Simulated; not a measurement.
**SnSe: how the settings move a single-point run**

Aim: see which settings change the result for SnSe, by how much, and at what cost. The cell is built on a prototype (CsCl type) and needn't be the phase found in nature.

Program: an electronic-structure code. Level of theory: reference: DFT, HSE06, plane waves, PAW. These are calculated values, not measurements.

4 further runs of the same task are left out: 1 for a known fault of the program, 3 that didn't finish.

**1. The structure to begin with**

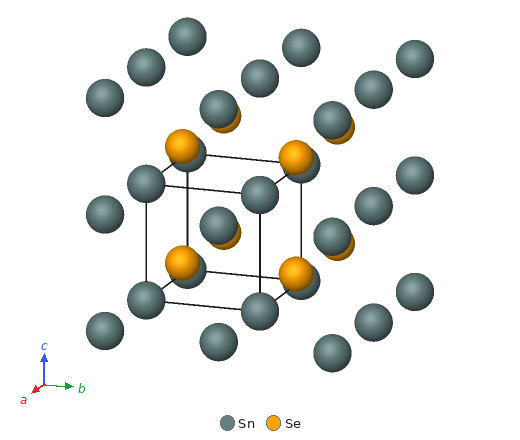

The starting structure, seen slightly off an axis (tin teal, selenium orange). 2×2×2 cells are drawn. Atoms on the faces are drawn again on the opposite ones.

Coordinates:

```cif
data_structure
_symmetry_space_group_name_H-M 'P 1'
_symmetry_Int_Tables_number 1
_cell_length_a 3.6654
_cell_length_b 3.6654
_cell_length_c 3.6654
_cell_angle_alpha 90.000
_cell_angle_beta 90.000
_cell_angle_gamma 90.000
_cell_volume 49.24
loop_
_atom_site_label
_atom_site_type_symbol
_atom_site_fract_x
_atom_site_fract_y
_atom_site_fract_z
_atom_site_occupancy
Sn1 Sn 0.00000 0.00000 0.00000 1
Se1 Se 0.50000 0.50000 0.50000 1
```

**2. Reference**

File input.yaml:

```yaml
crystal:
  lattice:
    - [3.6653564515, 0.0, 0.0]
    - [0.0, 3.6653564515, 0.0]
    - [0.0, 0.0, 3.6653564515]
  atoms:
    - { symbol: Sn, position: [0.0, 0.0, 0.0] }
    - { symbol: Se, position: [0.5, 0.5, 0.5] }
kpoints:
  mp_grid: { grid: [4, 4, 4] }
hamiltonian:
  xc: hse06
scf:
  occupations: { method: fermi_dirac, width: 0.02 }
  n_extra_bands: 4
output:
  forces: true
  stress: true
  eigenvalues: true
```

Started as:

```sh
$ dft run input.yaml --threads 4 --pin off --max-ram 3686MiB --backend cpu --events-out ev --progress --plain --runs-dir out
```

The program printed (excerpt; [...] marks lines left out):

```text
Warning: output.stress: scf.convergence.dr2_threshold = 1e-7 eV (the SCF's general default) is looser than the 2e-10 eV advised for a printed stress (1e-10 eV for each atom of the cell: 2). What an SCF threshold leaves in a stress goes as its square root, and in the free energy as the [...]
Warning: output.stress: scf.exx.energy_threshold = 1e-6 eV is looser than the 2e-8 eV advised for a stress under a hybrid functional (1e-8 eV for each atom of the cell: 2). Every SCF of the exchange loop can meet its threshold on dr2 while the loop round them stops early: no threshold on [...]
Warning: RAYON_NUM_THREADS=4 ignored (pool sized by the plan → 4); use --threads N
scf.n_extra_bands = 4 over 15 filled bands (N_el = 30.0): the run solves 19 bands
[...]
Pseudopotentials: kind: paw
Pseudopotential: Sn, paw, valence charge 14, recommended cutoff 420 eV (normal), Sn.paw
Pseudopotential: Se, paw, valence charge 16, recommended cutoff 420 eV (normal), Se.paw
Functional definition: HSE06
[...]
Crystal: 2 atoms, lattice volume = 49.243 Å³
Basis set: ecut = 420 eV, 949 PW (Γ), exchange–correlation on 50×50×50 points (8 copies of the dense FFT grid, shifted against one another)
Bands: 19, of which v1, the nominal top of the filled ones, is band 15 counted from 1 (14 counted from 0)
Symmetry: 48 space group operations
Space group: Pm-3m (ITA 221), of the structure as read, at distance tolerance 3.7e-5 Å
k-points: 10 of 64
[...]
SCF iter   1: F=—  HF=-11493.524148 eV  |F-HF|=—  |Δ(HF+E_count)|=         —  Δρ=4.68e-3  dr2=2.33e-2  ethr=1.77e-3  ⟨swp⟩=8.0  Hψ=725  notcnv=0
[...]
Frozen-core exchange: fock
[...]
SCF 2 stopped early in 4 iterations: F = -11498.984003 eV  dr2 = 4.33e-6
hybrid outer 1: dexx = +1.200e-2 eV, tail = 1.06e-4 eV
[...]
Frozen-core exchange: fock
[...]
SCF iter   5: F=-11498.983955 eV  HF=-11498.983955 eV  |F-HF|=1.97e-9  |Δ(HF+E_count)|=  6.38e-10  Δρ=3.30e-6  dr2=3.41e-9  ethr=3.33e-11  ⟨swp⟩=3.5  Hψ=412  notcnv=0
[...]
hybrid outer 2: dexx = +1.075e-6 eV, tail = 2.60e-8 eV, Δε = 5.90e-3 eV (about 1.59e-4 eV left of the loop's levels)
hybrid SCF converged: 2 outer / 9 inner (+9 warm-up), last move |dexx| = 1.08e-6 eV, tail = 2.60e-8 eV
Stability not checked: this state was not tested for a lower state beside it, because the functional holds exact exchange (a hybrid, or Hartree-Fock), whose exchange loop this test does not read (fock_operator; see scf.lower_state_search)
Free energy (F): -11498.983955 eV
Frozen-core exchange: fock
[...]
E sigma→0 (E₀):  -11498.983953 eV
Entropy (-TS):   -0.000004 eV (-0.002 meV/atom)
Fermi energy:    10.082292 eV
[...]
--- Forces (eV/Å), atoms counted from 1 ---
  atom   1  Sn    -0.00000000     0.00000000    -0.00000000
  atom   2  Se    -0.00000000     0.00000000     0.00000000
[...]
--- Stress (GPa, compression-positive) ---
        0.192573       0.000000       0.000000
        0.000000       0.192573       0.000000
        0.000000       0.000000       0.192573
  P = ⅓ Tr σ = 0.1926 GPa (1.926 kbar)
--- Band table (eV; the first three rows and the last of 10) ---
  k-point 0: bands = ["-40.9501", "-40.9501", "-40.9501", "-40.9494", "-40.9494", "-14.0152", "-14.0152", "-13.9413", "-13.9413", "-13.9413", "-5.1445", "3.8629", "7.8264", "7.8264", "7.8264", "14.9002", "14.9002", "16.9821", "16.9821"]
[...]
```

Wall time 30 s (4 threads of an x86-64 CPU, shared host); peak memory 0.84 GiB.

**3. Variant: mp_grid.grid [6, 6, 6], xc pbesol**

Edit input.yaml of step 2 so:

```diff
@@ -9,5 +9,5 @@
 kpoints:
-  mp_grid: { grid: [4, 4, 4] }
+  mp_grid: { grid: [6, 6, 6] }
 hamiltonian:
-  xc: hse06
+  xc: pbesol
 scf:
```

Started as:

```sh
$ dft run input.yaml --threads 4 --pin off --max-ram 3686MiB --backend cpu --events-out ev --progress --plain --runs-dir out
```

The program printed (excerpt; [...] marks lines left out):

```text
Warning: RAYON_NUM_THREADS=4 ignored (pool sized by the plan → 4); use --threads N
scf.n_extra_bands = 4 over 15 filled bands (N_el = 30.0): the run solves 19 bands
[...]
[... 3 set-up lines as earlier in the session ...]
Functional definition: PBEsol
[...]
Crystal: 2 atoms, lattice volume = 49.243 Å³
Basis set: ecut = 420 eV, 949 PW (Γ), exchange–correlation on 50×50×50 points (8 copies of the dense FFT grid, shifted against one another)
Bands: 19, of which v1, the nominal top of the filled ones, is band 15 counted from 1 (14 counted from 0)
[... 2 set-up lines as earlier in the session ...]
k-points: 20 of 216
[...]
SCF iter   1: F=—  HF=-11374.409990 eV  |F-HF|=—  |Δ(HF+E_count)|=         —  Δρ=3.15e-3  dr2=7.46e-3  ethr=1.77e-3  ⟨swp⟩=6.7  Hψ=1892  notcnv=0
[...]
SCF iter   6: F=-11374.406147 eV  HF=-11374.406147 eV  |F-HF|=2.17e-8  |Δ(HF+E_count)|=   9.52e-9  Δρ=4.43e-6  dr2=8.76e-9  ethr=2.70e-10  ⟨swp⟩=2.4  Hψ=1431  notcnv=0
[...]
SCF converged after 6 iterations
Free energy (F): -11374.406147 eV
[...]
E sigma→0 (E₀):  -11374.404715 eV
Entropy (-TS):   -0.002863 eV (-1.431 meV/atom)
Fermi energy:    9.970695 eV
[...]
--- Forces (eV/Å), atoms counted from 1 ---
  atom   1  Sn    -0.00000000     0.00000000    -0.00000000
  atom   2  Se     0.00000000     0.00000000     0.00000000
[...]
--- Stress (GPa, compression-positive) ---
       -2.467284      -0.000000       0.000000
        0.000000      -2.467284       0.000000
        0.000000       0.000000      -2.467284
  P = ⅓ Tr σ = -2.4673 GPa (-24.673 kbar)
--- Band table (eV; the first three rows and the last of 20) ---
  k-point 0: bands = ["-37.2402", "-37.2402", "-37.2400", "-37.2400", "-37.2400", "-11.4433", "-11.4433", "-11.3661", "-11.3661", "-11.3661", "-3.6905", "4.3042", "8.1789", "8.1789", "8.1789", "14.3803", "14.3803", "16.1519", "16.1519"]
[...]
```

It took 1.6 s on 4 threads of an x86-64 CPU, shared host; peak memory 0.36 GiB.

A change of functional puts the total energy on another scale; the pressure goes from 0.2 to -2.5 GPa. The k-point mesh changed too. Cost: 6 SCF cycles against 18, 1.6 s against 30 s.

**4. Changed: exchange pbe, correlation pbe, coeff 0.1, omega 0.2078**

Edit input.yaml of step 2 so:

```diff
@@ -11,3 +11,6 @@
 hamiltonian:
-  xc: hse06
+  xc:
+    exchange: pbe
+    correlation: pbe
+    exx: { coeff: 0.1, omega: 0.2078 }
 scf:
```

Started as:

```sh
$ dft run input.yaml --threads 4 --pin off --max-ram 3686MiB --backend cpu --events-out ev --progress --plain --runs-dir out
```

The program printed (excerpt; [...] marks lines left out):

```text
Warning: output.stress: scf.convergence.dr2_threshold = 1e-7 eV (the SCF's general default) is looser than the 2e-10 eV advised for a printed stress (1e-10 eV for each atom of the cell: 2). What an SCF threshold leaves in a stress goes as its square root, and in the free energy as the [...]
Warning: output.stress: scf.exx.energy_threshold = 1e-6 eV is looser than the 2e-8 eV advised for a stress under a hybrid functional (1e-8 eV for each atom of the cell: 2). Every SCF of the exchange loop can meet its threshold on dr2 while the loop round them stops early: no threshold on [...]
Warning: RAYON_NUM_THREADS=4 ignored (pool sized by the plan → 4); use --threads N
scf.n_extra_bands = 4 over 15 filled bands (N_el = 30.0): the run solves 19 bands
[...]
[... 3 set-up lines as earlier in the session ...]
Functional definition: unnamed
[...]
Crystal: 2 atoms, lattice volume = 49.243 Å³
Basis set: ecut = 420 eV, 949 PW (Γ), exchange–correlation on 50×50×50 points (8 copies of the dense FFT grid, shifted against one another)
[...]
hybrid outer 2: dexx = +1.166e-8 eV, tail = 1.02e-8 eV, Δε = 2.54e-3 eV (about 2.34e-4 eV left of the loop's levels)
hybrid SCF converged: 2 outer / 8 inner (+9 warm-up), last move |dexx| = 1.17e-8 eV, tail = 1.02e-8 eV
Stability not checked: this state was not tested for a lower state beside it, because the functional holds exact exchange (a hybrid, or Hartree-Fock), whose exchange loop this test does not read (fock_operator; see scf.lower_state_search)
Free energy (F): -11495.686615 eV
Frozen-core exchange: fock
[...]
E sigma→0 (E₀):  -11495.686147 eV
Entropy (-TS):   -0.000937 eV (-0.468 meV/atom)
Fermi energy:    10.114677 eV
[...]
--- Forces (eV/Å), atoms counted from 1 ---
  atom   1  Sn    -0.00000000     0.00000000    -0.00000000
  atom   2  Se     0.00000000    -0.00000000     0.00000000
[...]
--- Stress (GPa, compression-positive) ---
        1.205964       0.000000       0.000000
        0.000000       1.205964       0.000000
        0.000000       0.000000       1.205964
  P = ⅓ Tr σ = 1.2060 GPa (12.060 kbar)
--- Band table (eV; the first three rows and the last of 10) ---
  k-point 0: bands = ["-38.4491", "-38.4491", "-38.4491", "-38.4490", "-38.4490", "-12.5113", "-12.5113", "-12.4339", "-12.4339", "-12.4339", "-4.1104", "4.2287", "8.1803", "8.1803", "8.1803", "14.7311", "14.7311", "16.5853", "16.5853"]
[...]
```

Run time: 37 s. Hardware: 4 threads of an x86-64 CPU, shared host; peak memory 0.84 GiB.

After a change of functional the difference of the totals has no physical meaning; the pressure goes from 0.2 to 1.2 GPa. At this fixed cell a higher pressure means that this functional prefers a larger volume than the reference.

**5. Variant: exchange pbe, correlation pbe, coeff 0.05, omega 0.1**

Edit input.yaml of step 2 so:

```diff
@@ -11,3 +11,3 @@
 hamiltonian:
-  xc: hse06
+  xc: { exchange: pbe, correlation: pbe, exx: { coeff: 0.05, omega: 0.1 } }
 scf:
```

Started as:

```sh
$ dft run input.yaml --threads 4 --pin off --max-ram 3686MiB --backend cpu --events-out ev --progress --plain --runs-dir out
```

The program printed (excerpt; [...] marks lines left out):

```text
Warning: output.stress: scf.convergence.dr2_threshold = 1e-7 eV (the SCF's general default) is looser than the 2e-10 eV advised for a printed stress (1e-10 eV for each atom of the cell: 2). What an SCF threshold leaves in a stress goes as its square root, and in the free energy as the [...]
Warning: output.stress: scf.exx.energy_threshold = 1e-6 eV is looser than the 2e-8 eV advised for a stress under a hybrid functional (1e-8 eV for each atom of the cell: 2). Every SCF of the exchange loop can meet its threshold on dr2 while the loop round them stops early: no threshold on [...]
Warning: RAYON_NUM_THREADS=4 ignored (pool sized by the plan → 4); use --threads N
scf.n_extra_bands = 4 over 15 filled bands (N_el = 30.0): the run solves 19 bands
[...]
[... 4 set-up lines as earlier in the session ...]
[...]
Crystal: 2 atoms, lattice volume = 49.243 Å³
Basis set: ecut = 420 eV, 949 PW (Γ), exchange–correlation on 50×50×50 points (8 copies of the dense FFT grid, shifted against one another)
[...]
hybrid outer 2: dexx = +2.903e-9 eV, tail = 2.08e-8 eV, Δε = 1.75e-3 eV (about 4.52e-4 eV left of the loop's levels)
hybrid SCF converged: 2 outer / 7 inner (+8 warm-up), last move |dexx| = 2.90e-9 eV, tail = 2.08e-8 eV
Stability not checked: this state was not tested for a lower state beside it, because the functional holds exact exchange (a hybrid, or Hartree-Fock), whose exchange loop this test does not read (fock_operator; see scf.lower_state_search)
Free energy (F): -11494.599640 eV
Frozen-core exchange: fock
[...]
E sigma→0 (E₀):  -11494.598634 eV
Entropy (-TS):   -0.002013 eV (-1.006 meV/atom)
Fermi energy:    10.122922 eV
[...]
--- Forces (eV/Å), atoms counted from 1 ---
  atom   1  Sn    -0.00000000     0.00000000     0.00000000
  atom   2  Se     0.00000000    -0.00000000     0.00000000
[...]
--- Stress (GPa, compression-positive) ---
        1.524437       0.000000       0.000000
        0.000000       1.524437       0.000000
        0.000000       0.000000       1.524437
  P = ⅓ Tr σ = 1.5244 GPa (15.244 kbar)
--- Band table (eV; the first three rows and the last of 10) ---
  k-point 0: bands = ["-37.6686", "-37.6686", "-37.6685", "-37.6685", "-37.6685", "-12.0530", "-12.0530", "-11.9744", "-11.9744", "-11.9744", "-3.8147", "4.3113", "8.2558", "8.2558", "8.2558", "14.7008", "14.7008", "16.4931", "16.4931"]
[...]
```

Run time: 37 s. Hardware: 4 threads of an x86-64 CPU, shared host; peak memory 0.84 GiB.

A change of functional puts the total energy on another scale; the pressure goes from 0.2 to 1.5 GPa. At this fixed cell a higher pressure means that this functional prefers a larger volume than the reference.

**6. Changed: exchange pbe, correlation pbe, coeff 0.2, omega 0.2078**

Edit input.yaml of step 2 so:

```diff
@@ -11,3 +11,6 @@
 hamiltonian:
-  xc: hse06
+  xc:
+    exchange: pbe
+    correlation: pbe
+    exx: { coeff: 0.2, omega: 0.2078 }
 scf:
```

Started as:

```sh
$ dft run input.yaml --threads 4 --pin off --max-ram 3686MiB --backend cpu --events-out ev --progress --plain --runs-dir out
```

The program printed (excerpt; [...] marks lines left out):

```text
Warning: output.stress: scf.convergence.dr2_threshold = 1e-7 eV (the SCF's general default) is looser than the 2e-10 eV advised for a printed stress (1e-10 eV for each atom of the cell: 2). What an SCF threshold leaves in a stress goes as its square root, and in the free energy as the [...]
Warning: output.stress: scf.exx.energy_threshold = 1e-6 eV is looser than the 2e-8 eV advised for a stress under a hybrid functional (1e-8 eV for each atom of the cell: 2). Every SCF of the exchange loop can meet its threshold on dr2 while the loop round them stops early: no threshold on [...]
Warning: RAYON_NUM_THREADS=4 ignored (pool sized by the plan → 4); use --threads N
scf.n_extra_bands = 4 over 15 filled bands (N_el = 30.0): the run solves 19 bands
[...]
[... 4 set-up lines as earlier in the session ...]
[...]
Crystal: 2 atoms, lattice volume = 49.243 Å³
Basis set: ecut = 420 eV, 949 PW (Γ), exchange–correlation on 50×50×50 points (8 copies of the dense FFT grid, shifted against one another)
[...]
hybrid outer 2: dexx = +3.014e-7 eV, tail = 1.86e-8 eV, Δε = 4.37e-3 eV (about 1.69e-4 eV left of the loop's levels)
hybrid SCF converged: 2 outer / 9 inner (+9 warm-up), last move |dexx| = 3.01e-7 eV, tail = 1.86e-8 eV
Stability not checked: this state was not tested for a lower state beside it, because the functional holds exact exchange (a hybrid, or Hartree-Fock), whose exchange loop this test does not read (fock_operator; see scf.lower_state_search)
Free energy (F): -11497.879619 eV
Frozen-core exchange: fock
[...]
E sigma→0 (E₀):  -11497.879604 eV
Entropy (-TS):   -0.000029 eV (-0.014 meV/atom)
Fermi energy:    10.092310 eV
[...]
--- Forces (eV/Å), atoms counted from 1 ---
  atom   1  Sn    -0.00000000    -0.00000000    -0.00000000
  atom   2  Se     0.00000000    -0.00000000    -0.00000000
[...]
--- Stress (GPa, compression-positive) ---
        0.524414       0.000000       0.000000
        0.000000       0.524414       0.000000
        0.000000       0.000000       0.524414
  P = ⅓ Tr σ = 0.5244 GPa (5.244 kbar)
--- Band table (eV; the first three rows and the last of 10) ---
  k-point 0: bands = ["-40.1135", "-40.1135", "-40.1135", "-40.1130", "-40.1130", "-13.5144", "-13.5144", "-13.4392", "-13.4392", "-13.4392", "-4.7992", "3.9831", "7.9457", "7.9457", "7.9457", "14.8440", "14.8440", "16.8492", "16.8492"]
[...]
```

Run time: 34 s. Hardware: 4 threads of an x86-64 CPU, shared host; peak memory 0.84 GiB.

After a change of functional the difference of the totals has no physical meaning; the pressure goes from 0.2 to 0.5 GPa.

**7. Changed: ecutfock_ratio 1**

Edit input.yaml of step 2 so:

```diff
@@ -15,2 +15,3 @@
   n_extra_bands: 4
+  exx: { ecutfock_ratio: 1 }
 output:
```

Started as:

```sh
$ dft run input.yaml --threads 4 --pin off --max-ram 3686MiB --backend cpu --events-out ev --progress --plain --runs-dir out
```

The program printed (excerpt; [...] marks lines left out):

```text
Warning: output.stress: scf.convergence.dr2_threshold = 1e-7 eV (the SCF's general default) is looser than the 2e-10 eV advised for a printed stress (1e-10 eV for each atom of the cell: 2). What an SCF threshold leaves in a stress goes as its square root, and in the free energy as the [...]
Warning: output.stress: scf.exx.energy_threshold = 1e-6 eV is looser than the 2e-8 eV advised for a stress under a hybrid functional (1e-8 eV for each atom of the cell: 2). Every SCF of the exchange loop can meet its threshold on dr2 while the loop round them stops early: no threshold on [...]
settings of this run that can trade accuracy for cost: scf.exx.ecutfock_ratio: 1 (norm-conserving) | under the files' recommended ratio and basis.ecutrho_ratio (paw). Do not mix this run's numbers with those of runs without the same settings; the input reference describes each key
Warning: RAYON_NUM_THREADS=4 ignored (pool sized by the plan → 4); use --threads N
scf.n_extra_bands = 4 over 15 filled bands (N_el = 30.0): the run solves 19 bands
[...]
[... 2 set-up lines as earlier in the session ...]
[...]
Stability not checked: this state was not tested for a lower state beside it, because the functional holds exact exchange (a hybrid, or Hartree-Fock), whose exchange loop this test does not read (fock_operator; see scf.lower_state_search)
Free energy (F): -11498.965383 eV
Frozen-core exchange: fock
[...]
E sigma→0 (E₀):  -11498.965381 eV
Entropy (-TS):   -0.000004 eV (-0.002 meV/atom)
Fermi energy:    10.082220 eV
[...]
--- Forces (eV/Å), atoms counted from 1 ---
  atom   1  Sn    -0.00000000    -0.00000000    -0.00000000
  atom   2  Se    -0.00000000     0.00000000    -0.00000000
[...]
--- Stress (GPa, compression-positive) ---
        0.191448       0.000000       0.000000
        0.000000       0.191448       0.000000
        0.000000       0.000000       0.191448
  P = ⅓ Tr σ = 0.1914 GPa (1.914 kbar)
--- Band table (eV; the first three rows and the last of 10) ---
  k-point 0: bands = ["-40.9502", "-40.9502", "-40.9502", "-40.9495", "-40.9495", "-14.0131", "-14.0131", "-13.9392", "-13.9392", "-13.9392", "-5.1447", "3.8629", "7.8264", "7.8264", "7.8264", "14.9003", "14.9003", "16.9818", "16.9818"]
[...]
settings of this run that can trade accuracy for cost: scf.exx.ecutfock_ratio: 1 (norm-conserving) | under the files' recommended ratio and basis.ecutrho_ratio (paw). Do not mix this run's numbers with those of runs without the same settings; the input reference describes each key
```

It took 24 s on 4 threads of an x86-64 CPU, shared host; peak memory 0.69 GiB.

The run with the changed ecutfock ratio converges; its total energy is not set against the reference here.

**8. All runs together**

| run | ending | energy change | pressure (GPa) | gap (eV) | force (eV/Å) | cycles | time |
| --- | --- | --- | --- | --- | --- | --- | --- |
| reference | converged | - | 0.2 | 0.00 | 0.00 | 18 | 30 s |
| 1: mp_grid.grid [6, 6, 6], xc pbesol | converged | not comparable | -2.5 | 0.00 | 0.00 | 6 | 1.6 s |
| 2: exchange pbe, correlation pbe, coeff 0.1, omega 0.2078 | converged | not comparable | 1.2 | 0.00 | 0.00 | 17 | 37 s |
| 3: exchange pbe, correlation pbe, coeff 0.05, omega 0.1 | converged | not comparable | 1.5 | 0.00 | 0.00 | 15 | 37 s |
| 4: exchange pbe, correlation pbe, coeff 0.2, omega 0.2078 | converged | not comparable | 0.5 | 0.00 | 0.00 | 18 | 34 s |
| 5: ecutfock_ratio 1 | converged | - | 0.2 | 0.00 | 0.00 | 18 | 24 s |

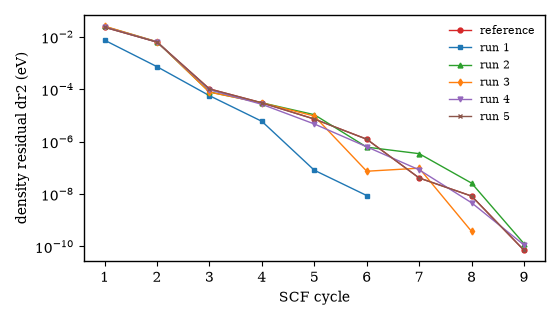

Residual by cycle in the longest SCF loop of each run; runs are numbered as in the table.

Of the variants the dearest is «exchange pbe, correlation pbe, coeff 0.05, omega 0.1» (37 s), the cheapest «mp_grid.grid [6, 6, 6], xc pbesol» (1.6 s), on a shared host.
